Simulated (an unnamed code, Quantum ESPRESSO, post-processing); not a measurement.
# 2H-MoOS, 1 layer against a metal electrode, part 3 of 4

Wanted: the capacitance of 2H-MoOS, 1 layer by the effective screening medium.

Quantum ESPRESSO 7.5; plane-wave DFT, PBE, GBRV ultrasoft pseudopotentials; geometry by the unnamed code with PAW datasets.

So far. Step 3 (Self-consistent run: charge -0.0234 e): Gauss's law asks for a slope of 180.95 q/A = -0.543 eV/Å in the gap; the run gives -0.544. Step 4 (Self-consistent run: charge -0.0117 e): The electrode's potential over the Fermi level goes from 3.123 to 4.402 eV, the far face's from 3.805 to 3.861 eV.

### Step 5. Self-consistent run

The input, q2.in:

```
&control
  prefix = 'q2'
  outdir = './out'
  pseudo_dir = './pseudo'
  calculation = 'scf'
  tprnfor = .true.
/
&system
  ibrav = 0
  nat = 3
  ntyp = 3
  ecutwfc = 40
  ecutrho = 200
  occupations = 'smearing'
  smearing = 'fd'
  degauss = 0.004
  assume_isolated = 'esm'
  esm_bc = 'bc3'
  tot_charge = 0.0
/
&electrons
  conv_thr = 1e-08
  mixing_beta = 0.4
  electron_maxstep = 120
  mixing_mode = 'local-TF'
  startingpot = 'file'
/
ATOMIC_SPECIES
  S   32.0600  s_pbe_v1.4.uspp.F.UPF
  Mo  95.9500  mo_pbe_v1.uspp.F.UPF
  O   15.9990  o_pbe_v1.2.uspp.F.UPF
CELL_PARAMETERS angstrom
  3.00010690868594 -0.00000000000000 0.00000000000000
  -1.50005345434297 2.59816879699122 -0.00000000000000
  0.00000000000000 -0.00000000000000 18.86181589240000
ATOMIC_POSITIONS crystal
  S   0.333333333333 0.666666666667 0.085429401445
  Mo  -0.000000000000 -0.000000000000 0.171779333538
  O   0.333333333333 0.666666666667 0.232673586847
K_POINTS automatic
  36 36 1 0 0 0
```

Launch:

```sh
$ cp -r out/q1.save out/q2.save
$ OMP_NUM_THREADS=1 mpirun -n 4 pw.x -nk 4 -in q2.in > q2.out
```

Output:

```text
[banner, memory and clock lines left out]
Program PWSCF v.7.5 starts
[...]
Message from routine setup:
[...]
number of electrons       =        26.00
     number of Kohn-Sham states=           17
     kinetic-energy cutoff     =      40.0000  Ry
     charge density cutoff     =     200.0000  Ry
[...]
number of k points=   127  Fermi-Dirac smearing, width (Ry)=  0.0040
[...]
Dense  grid:    47363 G-vectors     FFT dimensions: (  25,  25, 162)
[...]
The initial density is read from file :
[...]
negative rho (up, down):  2.858E-03 0.000E+00
     Starting wfcs are   21 randomized atomic wfcs
[...]
negative rho (up, down):  2.753E-03 0.000E+00
[...]
estimated scf accuracy    <       0.00438726 Ry
[...]
negative rho (up, down):  2.580E-03 0.000E+00
[...]
estimated scf accuracy    <       0.00207584 Ry
[...]
negative rho (up, down):  2.481E-03 0.000E+00
[...]
estimated scf accuracy    <       0.00025126 Ry
[...]
negative rho (up, down):  2.451E-03 0.000E+00
[...]
estimated scf accuracy    <       0.00010439 Ry
[...]
negative rho (up, down):  2.369E-03 0.000E+00
[...]
estimated scf accuracy    <       0.00010410 Ry
[...]
negative rho (up, down):  2.386E-03 0.000E+00
[...]
estimated scf accuracy    <       0.00001061 Ry
[...]
negative rho (up, down):  2.440E-03 0.000E+00
[...]
estimated scf accuracy    <       0.00002187 Ry
[...]
negative rho (up, down):  2.586E-03 0.000E+00
[...]
estimated scf accuracy    <       0.00000530 Ry
[...]
negative rho (up, down):  2.588E-03 0.000E+00
[...]
estimated scf accuracy    <       0.00000598 Ry
[...]
negative rho (up, down):  2.596E-03 0.000E+00
[...]
estimated scf accuracy    <       0.00000605 Ry
[...]
negative rho (up, down):  2.730E-03 0.000E+00
[...]
estimated scf accuracy    <       0.00000522 Ry
[...]
negative rho (up, down):  2.743E-03 0.000E+00
[...]
estimated scf accuracy    <       0.00000075 Ry
[...]
negative rho (up, down):  2.735E-03 0.000E+00
[...]
estimated scf accuracy    <       0.00000077 Ry
[...]
negative rho (up, down):  2.836E-03 0.000E+00
[...]
estimated scf accuracy    <       0.00000071 Ry
[...]
negative rho (up, down):  2.867E-03 0.000E+00
[...]
estimated scf accuracy    <       0.00000009 Ry
[...]
negative rho (up, down):  2.874E-03 0.000E+00
[...]
estimated scf accuracy    <       0.00000012 Ry
[...]
negative rho (up, down):  2.876E-03 0.000E+00
[...]
estimated scf accuracy    <       0.00000003 Ry
[...]
negative rho (up, down):  2.888E-03 0.000E+00
[...]
the Fermi energy is    -6.1508 ev
!    total energy              =    -195.87958420 Ry
     estimated scf accuracy    <          6.8E-09 Ry
     smearing contrib. (-TS)   =      -0.00000011 Ry
     internal energy E=F+TS    =    -195.87958410 Ry
[...]
one-electron contribution =   -6600.15377468 Ry
     hartree contribution      =    3295.09262036 Ry
     xc contribution           =     -35.07042767 Ry
     ewald contribution        =    3144.25199789 Ry
     convergence has been achieved in  18 iterations
     negative rho (up, down):  2.888E-03 0.000E+00
[...]
Total force =     0.000947     Total SCF correction =     0.000178
[...]
```

Read from the output:

| Property | Result |
| --- | --- |
| Fermi energy | -6.151 eV |
| vacuum line at the lower end of the cell, over the Fermi level | 4.373 eV |
| slope of the potential above | 8.97e-5 eV/Å |
| vacuum line at the upper end of the cell, over the Fermi level | 6.151 eV |

The run needed 18 iterations to bring the estimated error under 1e-08 Ry.

The electrode's potential over the Fermi level goes from 4.402 to 6.151 eV, the far face's from 3.861 to 4.373 eV. The neutral sheet has a gap, in which the smearing places the Fermi level.

### Step 6. SCF with pw.x: charge 0.0117 e

q3.in, as its differences from the input of step 5:

```diff
@@ -1,3 +1,3 @@
 &control
-  prefix = 'q2'
+  prefix = 'q3'
   outdir = './out'
@@ -18,3 +18,3 @@
   esm_bc = 'bc3'
-  tot_charge = 0.0
+  tot_charge = 0.0117
 /
```

Launch:

```sh
$ cp -r out/q2.save out/q3.save
$ OMP_NUM_THREADS=1 mpirun -n 4 pw.x -nk 4 -in q3.in > q3.out
```

Output:

```text
[banner, memory and clock lines left out]
Program PWSCF v.7.5 starts
[...]
Message from routine setup:
[...]
number of electrons       =        25.99
     number of Kohn-Sham states=           17
     kinetic-energy cutoff     =      40.0000  Ry
     charge density cutoff     =     200.0000  Ry
[...]
number of k points=   127  Fermi-Dirac smearing, width (Ry)=  0.0040
[...]
Dense  grid:    47363 G-vectors     FFT dimensions: (  25,  25, 162)
[...]
The initial density is read from file :
[...]
negative rho (up, down):  2.887E-03 0.000E+00
     Starting wfcs are   21 randomized atomic wfcs
[...]
negative rho (up, down):  2.766E-03 0.000E+00
[...]
estimated scf accuracy    <       0.00484254 Ry
[...]
negative rho (up, down):  2.575E-03 0.000E+00
[...]
estimated scf accuracy    <       0.00221895 Ry
[...]
negative rho (up, down):  2.467E-03 0.000E+00
[...]
estimated scf accuracy    <       0.00028204 Ry
[...]
negative rho (up, down):  2.440E-03 0.000E+00
[...]
estimated scf accuracy    <       0.00011359 Ry
[...]
negative rho (up, down):  2.351E-03 0.000E+00
[...]
estimated scf accuracy    <       0.00012132 Ry
[...]
negative rho (up, down):  2.365E-03 0.000E+00
[...]
estimated scf accuracy    <       0.00001130 Ry
[...]
negative rho (up, down):  2.429E-03 0.000E+00
[...]
estimated scf accuracy    <       0.00002711 Ry
[...]
negative rho (up, down):  2.591E-03 0.000E+00
[...]
estimated scf accuracy    <       0.00000615 Ry
[...]
negative rho (up, down):  2.599E-03 0.000E+00
[...]
estimated scf accuracy    <       0.00000699 Ry
[...]
negative rho (up, down):  2.700E-03 0.000E+00
[...]
estimated scf accuracy    <       0.00000685 Ry
[...]
negative rho (up, down):  2.759E-03 0.000E+00
[...]
estimated scf accuracy    <       0.00000144 Ry
[...]
negative rho (up, down):  2.749E-03 0.000E+00
[...]
estimated scf accuracy    <       0.00000110 Ry
[...]
negative rho (up, down):  2.843E-03 0.000E+00
[...]
estimated scf accuracy    <       0.00000085 Ry
[...]
negative rho (up, down):  2.893E-03 0.000E+00
[...]
estimated scf accuracy    <       0.00000017 Ry
[...]
negative rho (up, down):  2.890E-03 0.000E+00
[...]
estimated scf accuracy    <       0.00000007 Ry
[...]
negative rho (up, down):  2.907E-03 0.000E+00
[...]
estimated scf accuracy    <       0.00000005 Ry
[...]
negative rho (up, down):  2.902E-03 0.000E+00
[...]
estimated scf accuracy    <       0.00000003 Ry
[...]
negative rho (up, down):  2.907E-03 0.000E+00
[...]
estimated scf accuracy    <       0.00000001 Ry
[...]
negative rho (up, down):  2.916E-03 0.000E+00
[...]
the Fermi energy is    -7.8745 ev
!    total energy              =    -195.87337850 Ry
     estimated scf accuracy    <          3.8E-09 Ry
     smearing contrib. (-TS)   =      -0.00012044 Ry
     internal energy E=F+TS    =    -195.87325806 Ry
[...]
one-electron contribution =   -6597.83747087 Ry
     hartree contribution      =    3292.77334030 Ry
     xc contribution           =     -35.06112537 Ry
     ewald contribution        =    3144.25199789 Ry
     convergence has been achieved in  19 iterations
     negative rho (up, down):  2.916E-03 0.000E+00
[...]
Total force =     0.004138     Total SCF correction =     0.000139
[...]
```

Read from the output:

| Quantity | Value |
| --- | --- |
| Fermi energy | -7.875 eV |
| vacuum line at the lower end of the cell, over the Fermi level | 4.874 eV |
| slope of the potential above | 0.2722 eV/Å |
| vacuum line at the upper end of the cell, over the Fermi level | 7.875 eV |

The electrode's potential over the Fermi level goes from 6.151 to 7.875 eV, the far face's from 4.373 to 4.874 eV. The neutral sheet has a gap, in which the smearing places the Fermi level.

### Step 7. Ground state: charge 0.0234 e

q4.in, as its differences from the input of step 6:

```diff
@@ -1,3 +1,3 @@
 &control
-  prefix = 'q3'
+  prefix = 'q4'
   outdir = './out'
@@ -18,3 +18,3 @@
   esm_bc = 'bc3'
-  tot_charge = 0.0117
+  tot_charge = 0.0234
 /
```

Launch:

```sh
$ cp -r out/q3.save out/q4.save
$ OMP_NUM_THREADS=1 mpirun -n 4 pw.x -nk 4 -in q4.in > q4.out
```

Output:

```text
[banner, memory and clock lines left out]
Program PWSCF v.7.5 starts
[...]
Message from routine setup:
[...]
number of electrons       =        25.98
     number of Kohn-Sham states=           17
     kinetic-energy cutoff     =      40.0000  Ry
     charge density cutoff     =     200.0000  Ry
[...]
number of k points=   127  Fermi-Dirac smearing, width (Ry)=  0.0040
[...]
Dense  grid:    47363 G-vectors     FFT dimensions: (  25,  25, 162)
[...]
The initial density is read from file :
[...]
negative rho (up, down):  2.915E-03 0.000E+00
     Starting wfcs are   21 randomized atomic wfcs
[...]
negative rho (up, down):  2.791E-03 0.000E+00
[...]
estimated scf accuracy    <       0.00492713 Ry
[...]
negative rho (up, down):  2.600E-03 0.000E+00
[...]
estimated scf accuracy    <       0.00221567 Ry
[...]
negative rho (up, down):  2.490E-03 0.000E+00
[...]
estimated scf accuracy    <       0.00028559 Ry
[...]
negative rho (up, down):  2.465E-03 0.000E+00
[...]
estimated scf accuracy    <       0.00011477 Ry
[...]
negative rho (up, down):  2.379E-03 0.000E+00
[...]
estimated scf accuracy    <       0.00012332 Ry
[...]
negative rho (up, down):  2.395E-03 0.000E+00
[...]
estimated scf accuracy    <       0.00001089 Ry
[...]
negative rho (up, down):  2.457E-03 0.000E+00
[...]
estimated scf accuracy    <       0.00002810 Ry
[...]
negative rho (up, down):  2.622E-03 0.000E+00
[...]
estimated scf accuracy    <       0.00000690 Ry
[...]
negative rho (up, down):  2.626E-03 0.000E+00
[...]
estimated scf accuracy    <       0.00000667 Ry
[...]
negative rho (up, down):  2.681E-03 0.000E+00
[...]
estimated scf accuracy    <       0.00000677 Ry
[...]
negative rho (up, down):  2.771E-03 0.000E+00
[...]
estimated scf accuracy    <       0.00000388 Ry
[...]
negative rho (up, down):  2.822E-03 0.000E+00
[...]
estimated scf accuracy    <       0.00000101 Ry
[...]
negative rho (up, down):  2.791E-03 0.000E+00
[...]
estimated scf accuracy    <       0.00000053 Ry
[...]
negative rho (up, down):  2.850E-03 0.000E+00
[...]
estimated scf accuracy    <       0.00000045 Ry
[...]
negative rho (up, down):  2.851E-03 0.000E+00
[...]
estimated scf accuracy    <       0.00000197 Ry
[...]
negative rho (up, down):  2.879E-03 0.000E+00
[...]
estimated scf accuracy    <       0.00000016 Ry
[...]
negative rho (up, down):  2.900E-03 0.000E+00
[...]
estimated scf accuracy    <       0.00000030 Ry
[...]
negative rho (up, down):  2.906E-03 0.000E+00
[...]
estimated scf accuracy    <       0.00000011 Ry
[...]
negative rho (up, down):  2.928E-03 0.000E+00
[...]
estimated scf accuracy    <       0.00000017 Ry
[...]
negative rho (up, down):  2.938E-03 0.000E+00
[...]
estimated scf accuracy    <       0.00000002 Ry
[...]
negative rho (up, down):  2.941E-03 0.000E+00
[...]
the Fermi energy is    -9.1375 ev
!    total energy              =    -195.86605897 Ry
     estimated scf accuracy    <          5.9E-09 Ry
     smearing contrib. (-TS)   =      -0.00017536 Ry
     internal energy E=F+TS    =    -195.86588361 Ry
[...]
one-electron contribution =   -6595.51092585 Ry
     hartree contribution      =    3290.44470731 Ry
     xc contribution           =     -35.05166297 Ry
     ewald contribution        =    3144.25199789 Ry
     convergence has been achieved in  21 iterations
     negative rho (up, down):  2.941E-03 0.000E+00
[...]
Total force =     0.008807     Total SCF correction =     0.000390
[...]
```

Numbers from this step:

```
Fermi energy                                                   : -9.137 eV
vacuum line at the lower end of the cell, over the Fermi level : 4.908 eV
slope of the potential above                                   : 0.5444 eV/Å
vacuum line at the upper end of the cell, over the Fermi level : 9.138 eV
```

The electrode's potential over the Fermi level goes from 7.875 to 9.138 eV, the far face's from 4.874 to 4.908 eV.

### Step 8. Ground state: charge 0.0469 e

q5.in, as its differences from the input of step 7:

```diff
@@ -1,3 +1,3 @@
 &control
-  prefix = 'q4'
+  prefix = 'q5'
   outdir = './out'
@@ -18,3 +18,3 @@
   esm_bc = 'bc3'
-  tot_charge = 0.0234
+  tot_charge = 0.0469
 /
```

Launch:

```sh
$ cp -r out/q4.save out/q5.save
$ OMP_NUM_THREADS=1 mpirun -n 4 pw.x -nk 4 -in q5.in > q5.out
```

Output:

```text
[banner, memory and clock lines left out]
Program PWSCF v.7.5 starts
[...]
Message from routine setup:
[...]
number of electrons       =        25.95
     number of Kohn-Sham states=           17
     kinetic-energy cutoff     =      40.0000  Ry
     charge density cutoff     =     200.0000  Ry
[...]
number of k points=   127  Fermi-Dirac smearing, width (Ry)=  0.0040
[...]
Dense  grid:    47363 G-vectors     FFT dimensions: (  25,  25, 162)
[...]
The initial density is read from file :
[...]
negative rho (up, down):  2.939E-03 0.000E+00
     Starting wfcs are   21 randomized atomic wfcs
[...]
negative rho (up, down):  2.709E-03 0.000E+00
[...]
estimated scf accuracy    <       0.02096976 Ry
[...]
negative rho (up, down):  2.518E-03 0.000E+00
[...]
estimated scf accuracy    <       0.00911451 Ry
[...]
negative rho (up, down):  2.446E-03 0.000E+00
[...]
estimated scf accuracy    <       0.00123973 Ry
[...]
negative rho (up, down):  2.271E-03 0.000E+00
[...]
estimated scf accuracy    <       0.00041488 Ry
[...]
negative rho (up, down):  2.163E-03 0.000E+00
[...]
estimated scf accuracy    <       0.00033840 Ry
[...]
negative rho (up, down):  2.034E-03 0.000E+00
[...]
estimated scf accuracy    <       0.00004817 Ry
[...]
negative rho (up, down):  2.123E-03 0.000E+00
[...]
estimated scf accuracy    <       0.00014222 Ry
[...]
negative rho (up, down):  2.445E-03 0.000E+00
[...]
estimated scf accuracy    <       0.00002552 Ry
[...]
negative rho (up, down):  2.456E-03 0.000E+00
[...]
estimated scf accuracy    <       0.00004043 Ry
[...]
negative rho (up, down):  2.535E-03 0.000E+00
[...]
estimated scf accuracy    <       0.00004236 Ry
[...]
negative rho (up, down):  2.778E-03 0.000E+00
[...]
estimated scf accuracy    <       0.00000912 Ry
[...]
negative rho (up, down):  2.767E-03 0.000E+00
[...]
estimated scf accuracy    <       0.00000312 Ry
[...]
negative rho (up, down):  2.777E-03 0.000E+00
[...]
estimated scf accuracy    <       0.00000361 Ry
[...]
negative rho (up, down):  2.812E-03 0.000E+00
[...]
estimated scf accuracy    <       0.00000220 Ry
[...]
negative rho (up, down):  2.920E-03 0.000E+00
[...]
estimated scf accuracy    <       0.00000069 Ry
[...]
negative rho (up, down):  2.941E-03 0.000E+00
[...]
estimated scf accuracy    <       0.00000036 Ry
[...]
negative rho (up, down):  2.968E-03 0.000E+00
[...]
estimated scf accuracy    <       0.00000013 Ry
[...]
negative rho (up, down):  2.982E-03 0.000E+00
[...]
estimated scf accuracy    <       0.00000006 Ry
[...]
negative rho (up, down):  2.985E-03 0.000E+00
[...]
estimated scf accuracy    <       0.00000001 Ry
[...]
negative rho (up, down):  2.987E-03 0.000E+00
[...]
estimated scf accuracy    <       0.00000001 Ry
[...]
negative rho (up, down):  2.987E-03 0.000E+00
[...]
the Fermi energy is   -11.6535 ev
!    total energy              =    -195.84809788 Ry
     estimated scf accuracy    <          3.1E-09 Ry
     smearing contrib. (-TS)   =      -0.00022457 Ry
     internal energy E=F+TS    =    -195.84787331 Ry
[...]
one-electron contribution =   -6590.81871890 Ry
     hartree contribution      =    3285.75113164 Ry
     xc contribution           =     -35.03228394 Ry
     ewald contribution        =    3144.25199789 Ry
     convergence has been achieved in  21 iterations
     negative rho (up, down):  2.987E-03 0.000E+00
[...]
Total force =     0.018110     Total SCF correction =     0.000148
[...]
```

Read from the output:

| Item | Value |
| --- | --- |
| Fermi energy | -11.65 eV |
| vacuum line at the lower end of the cell, over the Fermi level | 4.953 eV |
| slope of the potential above | 1.091 eV/Å |
| vacuum line at the upper end of the cell, over the Fermi level | 11.65 eV |

The electrode's potential over the Fermi level goes from 9.138 to 11.654 eV, the far face's from 4.908 to 4.953 eV.

Gauss's law asks for a slope of 180.95 q/A = 1.089 eV/Å in the gap; the run gives 1.091.

Each curve counts from the Fermi level of its own run.

The runs together. The potential energy by z:

```csv
z (Å),potential at -0.0234 e (eV),potential at -0.0117 e (eV),potential at 0 e (eV),potential at 0.0117 e (eV),potential at 0.0234 e (eV),potential at 0.0469 e (eV)
-7.5,3.81,3.86,4.37,4.87,4.91,4.95
-5.0,3.81,3.86,4.37,4.87,4.91,4.95
-2.5,3.81,3.86,4.37,4.87,4.91,4.95
0.0,3.46,3.51,4.02,4.53,4.56,4.61
2.5,-9.54,-9.49,-8.98,-8.48,-8.45,-8.41
5.0,2.50,2.65,3.25,3.84,3.96,4.17
7.5,4.17,4.93,6.15,7.35,8.09,9.55
```

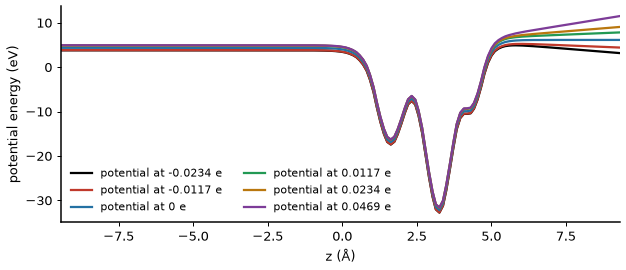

Potential energy, plotted against z.

### Step 9. Potential against charge, and the capacitance

Table of electrode's potential less the Fermi level by charge of the slab:

```csv
charge of the slab (1e13 e/cm²),electrode's potential less the Fermi level (eV)
-3.00,3.12
-1.50,4.40
0.00,6.15
1.50,7.87
3.00,9.14
6.02,11.7
```

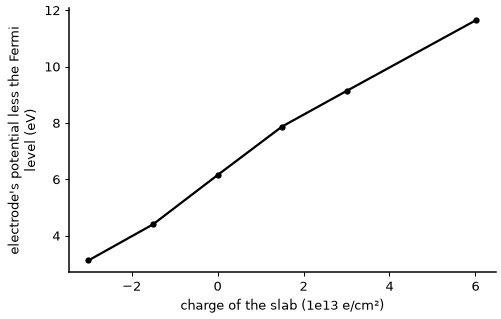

Electrode's potential less the Fermi level against charge of the slab.

Slopes between neighbouring charges; a slope that includes zero charge spans the gap. Differential capacitance against charge of the slab:

```csv
charge of the slab (1e13 e/cm²),differential capacitance (μF/cm²)
-2.25,1.88
-0.75,1.38
0.75,1.39
2.25,1.90
4.51,1.92
```

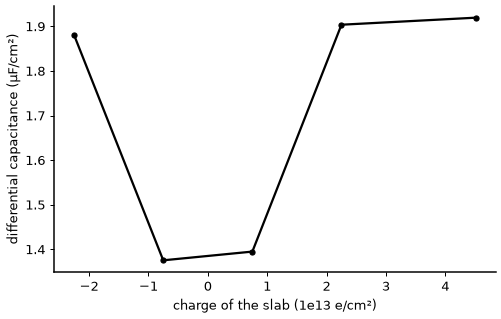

Differential capacitance, plotted against charge of the slab.

(Continued in part 4 of 4.)

[Logs are printed without paths, hosts, clocks, repeated set-up lines and the standing remarks that a program may print on its own settings, such as how far it seeks lower states.]

[Hosts, paths, dates, database ids (printed as entryN), source tags and the programs' standing remarks are cut or masked in the printed files.]

[Maps of the electrostatic potential energy from the unnamed code leave out the sawtooth potential of an applied field or a dipole correction, so their vacuum need not be flat; planar profiles and work functions include it.]
